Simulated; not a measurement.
# Band structure of tetragonal PbO monolayer

Tetragonal PbO monolayer, a = 4.013 Å in the plane. The plot shows bands taken from a PBE calculation by the program (a plane-wave cutoff of 420 eV and 12 × 12 × 1 k-points). Zero is the top of the valence band.

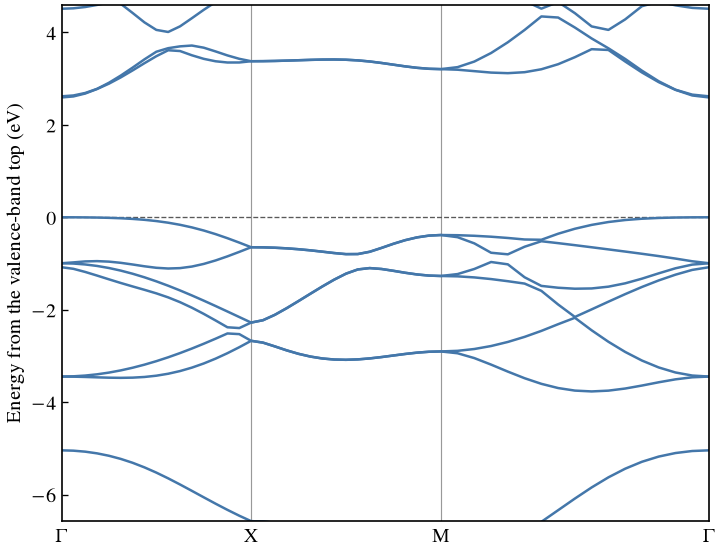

## Questions

1. Where on the path is the highest filled state?
2. Where is the bottom of the conduction band?
3. Is the gap on this path direct, and how large is it?

## Answers

1. At Γ.
2. At Γ.
3. Direct, 2.59 eV.

PBE as a rule gives too small a gap, so the measured one is probably larger. Spin–orbit coupling is left out.

Run time: 28 s on 2 threads of AMD EPYC 7B13 (Zen 3), shared host (SCF, bands and DOS, PBE-D3(BJ), PbO, 4 atoms, k-mesh 12×12×1, cutoff 420 eV).
